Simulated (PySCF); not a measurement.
# CH6BO2P (SMILES COB(O)P): M06-2X/6-31G

What is the vertical ionisation energy of CH6BO2P at M06-2X/6-31G? 

The results are computed with PySCF 2.14.0.

## Step 1: The molecule

The species is CH6BO2P (11 atoms), meant as a singlet with charge 0. SMILES: `COB(O)P`. The shape is that of a GFN2-xTB optimisation. This is one conformer, not always the lowest.

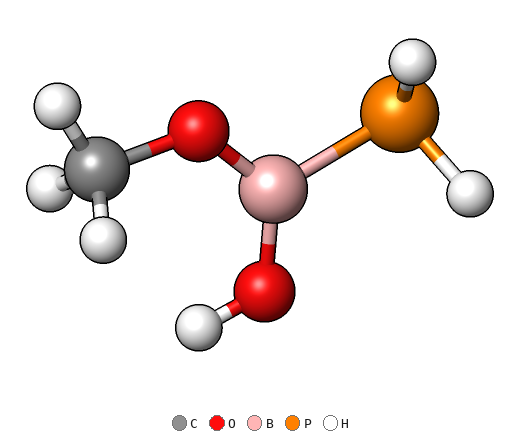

Viewed from a chosen angle; carbon grey, oxygen red, boron pink, phosphorus orange, hydrogen white.

## Step 2: A single-point energy at M06-2X/6-31G

File input.py:

```python
from pyscf import gto, dft

mol = gto.M(
    atom='''
C     -1.524971     0.621739     2.934820
O      0.590653     0.152142     1.374511
B      0.529955     0.122341    -1.175825
O     -1.513878     0.504406    -2.645446
P      3.735252    -0.312088    -2.801935
H     -0.904914     0.393706     4.884394
H     -2.221864     2.548504     2.662605
H     -3.049130    -0.719608     2.544327
H     -3.094011     0.860052    -1.831844
H      2.891980    -1.916900    -4.676316
H      4.560930    -2.254311    -1.269291
''',
    unit='bohr',
    verbose=3,
    charge=0,
    basis='6-31g',
    max_memory=1860,
)

mf = dft.RKS(mol)
mf.xc = 'm06-2x'
mf.conv_tol = 1e-10
mf.grids.level = 4
mf.kernel()
if not mf.converged:
    mf = mf.newton().run(mf.mo_coeff, mf.mo_occ)

etot = mf.e_tot
print('Final energy', etot)
```

The run is started by

```console
OMP_NUM_THREADS=1 python input.py
```

The log of the run:

```text
converged SCF energy = -558.20217818595
Final energy -558.2021781859498
```

Wall time 20 s (1 thread of Arm Neoverse V1, shared host); peak memory 0.34 GiB.

## Step 3: The doublet cation at the same level

File input.xyz:

```xyz
11
CH6BO2P
C     -0.806980     0.329010     1.553040
O      0.312560     0.080510     0.727360
B      0.280440     0.064740    -0.622220
O     -0.801110     0.266920    -1.399910
P      1.976610    -0.165150    -1.482720
H     -0.478860     0.208340     2.584710
H     -1.175760     1.348610     1.408990
H     -1.613530    -0.380800     1.346400
H     -1.637280     0.455120    -0.969370
H      1.530370    -1.014380    -2.474600
H      2.413540    -1.192930    -0.671680
```

File calc.py:

```python
from pyscf import gto, dft

mol = gto.M(
    atom='input.xyz',
    basis='6-31g',
    spin=1,
    charge=1,
    max_memory=1860,
    verbose=3,
)

mf = dft.UKS(mol, xc='m06-2x')
mf.grids.level = 4
mf.conv_tol = 1e-10
mf.kernel()
if not mf.converged:
    mf = mf.newton().run(mf.mo_coeff, mf.mo_occ)

etot = mf.e_tot
print('E = %.10f Eh' % etot)
```

The run is started by

```console
OMP_NUM_THREADS=1 python calc.py
```

The log of the run:

```text
WARN: HOMO -0.299612991057431 >= LUMO -0.29961299105743

converged SCF energy = -557.864435308376  <S^2> = 0.75263557  2S+1 = 2.0026338
E = -557.8644353084 Eh
```

Run time: 49 s. Hardware: 1 thread of Arm Neoverse V1, shared host; peak memory 0.4 GiB.

## Step 4: Outcome

At M06-2X/6-31G:

```
                                          quantity          value
                     singlet CH6BO2P: total energy  -558.20218 Eh
                    singlet CH6BO2P: dipole moment         4.76 D
                      singlet CH6BO2P: HOMO energy       -7.76 eV
                      singlet CH6BO2P: LUMO energy        1.93 eV
                    singlet CH6BO2P: HOMO–LUMO gap        9.69 eV
                      doublet cation: total energy  -557.86444 Eh
doublet cation: HOMO energy (highest over α and β)      -15.14 eV
 doublet cation: LUMO energy (lowest over α and β)      -10.46 eV
                              doublet cation: ⟨S²⟩          0.753
vertical ionisation energy (to the doublet cation)       9.190 eV
```

The vertical ionisation energy comes to 9.19 eV (212 kcal/mol). −ε(HOMO) before ionisation, 7.76 eV, is 1.43 eV below this ionisation energy. Mulliken charges (doublet cation) run from -0.59 on O4 to +0.54 on B3; they depend strongly on the basis.
